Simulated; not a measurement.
# Density of states of amorphous SiO₁.₈

Amorphous SiO₁.₈. The cell has 101 atoms. It was melted and quenched with a classical force field, then relaxed with the functional used here. Calculated with the revPBE functional (a plane-wave cutoff of 420 eV and the Γ point alone). The curves show what each element contributes.

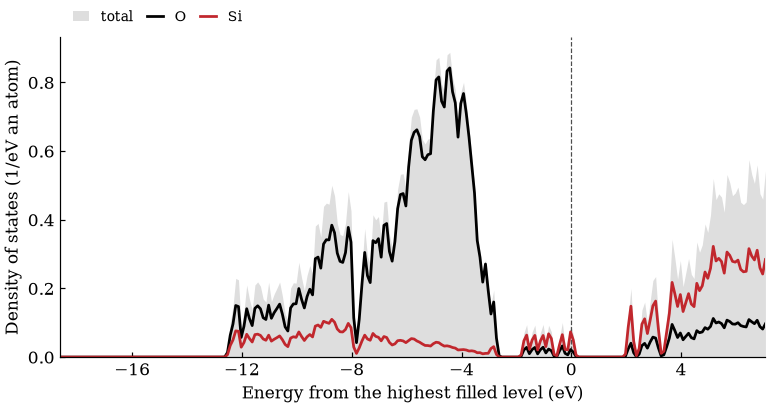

The gap between the highest filled and the lowest empty level is 2.2 eV. Only the Γ point was run; other k-points may narrow this a little. The uppermost 1.5 eV of filled states are a mix of Si s (40 %), Si p (30 %) and O p (25 %). The coloured curves come from projections on atomic orbitals, which miss part of the empty states. From −12.5 to −2.6 eV lie the O p states, 6 electrons an atom. revPBE as a rule gives too small a gap. Another cell of the same composition would give somewhat different levels, above all at the edges of the gap, where single levels can stand apart from the rest.

Cost of the run (SCF and DOS, revPBE, Si36O65, 101 atoms, k-mesh 1×1×1, cutoff 420 eV): 16 s of wall time on 4 threads of Intel Xeon Platinum 8488C (Sapphire Rapids), shared host.
